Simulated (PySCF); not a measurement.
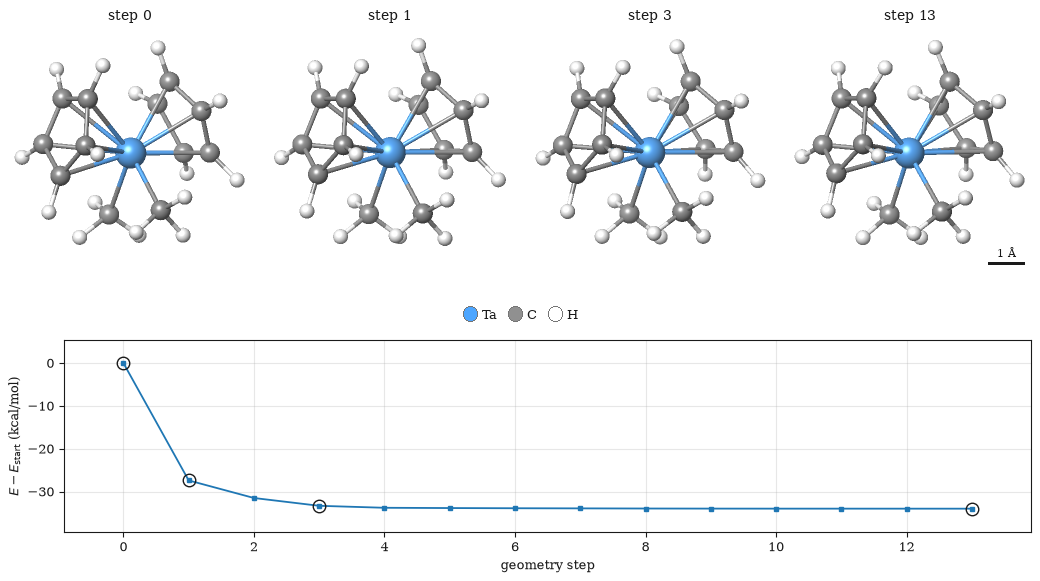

Frames of a relaxation of C$_{12}$H$_{16}$Ta (multiplicity 2), marked on the history of the run. The picture is a ball-and-stick view, seen at a tilt.

The start comes from GFN1-xTB. Its atoms were then displaced at random by about 0.03 Å.

These are results of PBE0-D3(BJ)/def2-SVP geometry optimisation, gas phase in PySCF, not measurements. 

What happens along the run?

The energy falls by 34.0 kcal/mol in 13 geometry steps. A C atom moves most after the best rigid fit: 0.16 Å. Largest moves by element: C 0.16 Å, H 0.10 Å, Ta 0.07 Å. Among the contacts that change: C–Ta 2.301 → 2.445 Å, C–C 1.557 → 1.417 Å, C–Ta 2.136 → 2.243 Å, C–Ta 2.298 → 2.396 Å. Bond angles that change, for instance: Ta–C–H 134.8° → 120.8°, Ta–C–H 127.8° → 120.3°, Ta–C–H 125.5° → 118.1°. The run took 63 min on 1 thread of Arm Neoverse N1, on a shared host. From step 0 to 1: C and H atoms move most (0.13 Å), energy −27.4 kcal/mol. From step 1 to 3: H atoms move most (0.11 Å), energy −5.92 kcal/mol. From step 3 to 13: an H atom moves most (0.08 Å), energy −0.67 kcal/mol.
